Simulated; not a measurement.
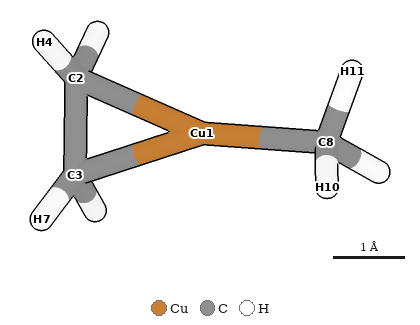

The structure as given in the input (stick view, seen at a tilt; atoms are numbered from 1 in the order of the input). Sticks mark near contacts.

# Run report: C3H7Cu, single-point calculation

- system: C3H7Cu (Cu(C2H4)Me)
- method: RKS SPW92/cc-pVDZ

The geometry comes from this level: PBE-D4/def2-SVP.

Input file:
```yaml
crystal:
  periodic: [true, true, true]
  atoms:
    - {symbol: Cu, position_ang: [0.006525, 0.014002, -0.296060]}
    - {symbol: C, position_ang: [0.295520, 0.600028, 1.686845]}
    - {symbol: C, position_ang: [-0.312663, -0.637544, 1.652261]}
    - {symbol: H, position_ang: [1.388901, 0.700856, 1.795739]}
    - {symbol: H, position_ang: [-0.292660, 1.527187, 1.796080]}
    - {symbol: H, position_ang: [-1.408028, -0.742210, 1.734796]}
    - {symbol: H, position_ang: [0.273730, -1.568668, 1.734481]}
    - {symbol: C, position_ang: [0.006780, 0.018036, -2.219129]}
    - {symbol: H, position_ang: [-1.021594, 0.018847, -2.640858]}
    - {symbol: H, position_ang: [0.545109, -0.858953, -2.639535]}
    - {symbol: H, position_ang: [0.518380, 0.928419, -2.604639]}
basis:
  gaussian: {orbitals: cc-pVDZ, nuclear_model: gaussian}
hamiltonian: {xc: {name: SPW92}, pseudopotentials: {relativity: none}}
output: {forces: true}
```

Run on 4 threads of Arm Neoverse V1, 95 GiB of memory available, shared host.

Command:
```bash
dft run in.yaml --threads 4 --pin off --events-out ev --progress --plain --max-ram 3916MiB
```

What the program printed:
```
Error: YAML parse error: error: line 2 column 3: crystal: missing field `lattice` (a structure is typed as `lattice` and `atoms`, a molecule's as `atoms` in Å alone, or read from a run's directory, `checkpoint`)
 --> <input>:2:3
  |
1 | crystal:
2 |   periodic: [true, true, true]
  |   ^ crystal: missing field `lattice` (a structure is typed as `lattice` and `atoms`, a molecule's as `atoms` in Å alone, or read from a run's directory, `checkpoint`)
3 |   atoms:
4 |     - {symbol: Cu, position_ang: [0.006525, 0.014002, -0.296060]}
  |
```

Outcome:

```csv
quantity,value
outcome,refused by the program
```

The input was spoiled on purpose: periodic. The program refused the input: “YAML parse error: error: line 2 column 3: crystal: missing field `lattice` (a structure is typed as `lattice` and `atoms`, a molecule's as `atoms` in Å alone, or read from a run's directory, `checkpoint`) --> <input>:2:3 | 1 | crystal: 2 | periodic: [true, true, true] | ^ crystal: missing field `lattice` (a structure …”

The run behind this (11 atoms in its input) lasted 0.05 s of wall time on 4 threads of Arm Neoverse V1. The machine was shared, and the program was a development build.
